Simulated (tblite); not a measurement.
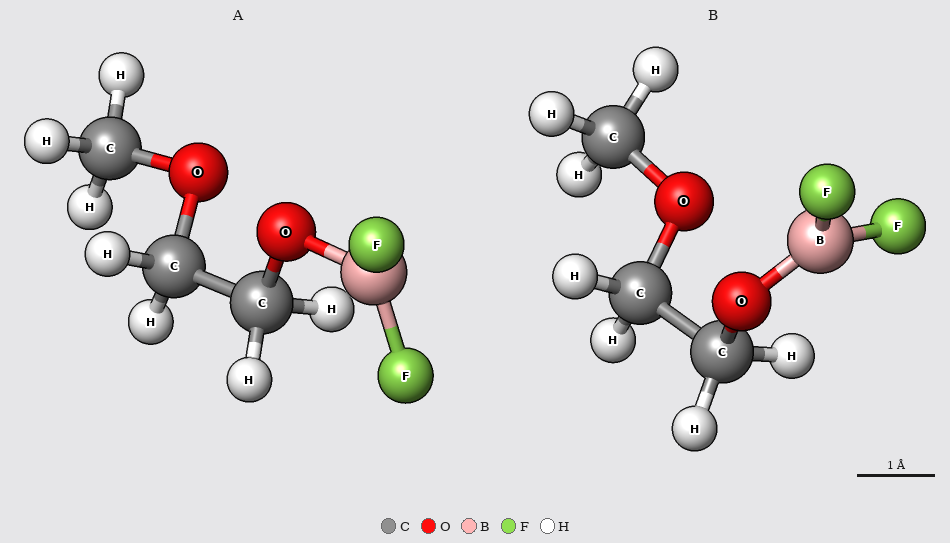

Two geometries of C₃H₇BF₂O₂, drawn at one scale. One is the start of a relaxation, the other its converged end. The picture is a ball-and-stick view, seen from a free direction.

Method: GFN2-xTB geometry optimisation, gas phase in tblite. 

Question: Which one is relaxed?

Answer: Structure B is the relaxed one. The atom that moves furthest after the best rigid fit is an F atom (2.12 Å). Largest moves by element: F 2.12 Å, O 0.98 Å, H 0.94 Å, C 0.67 Å, B 0.63 Å. Some distances before and after: B–O 1.476 → 1.318 Å, B–F 1.465 → 1.321 Å, C–C 1.481 → 1.527 Å, C–H 1.116 → 1.088 Å. Bond angles that change, for instance: C–O–B 108.4° → 124.4°, C–O–C 103.7° → 113.2°, O–B–F 115.7° → 125.0°. Among other motions, groups turn about C–O by about 85°. After 164 geometry steps the energy has fallen by 42.1 kcal/mol. The run took 1.4 s on 1 thread of Arm Neoverse N1, with other jobs on the host.
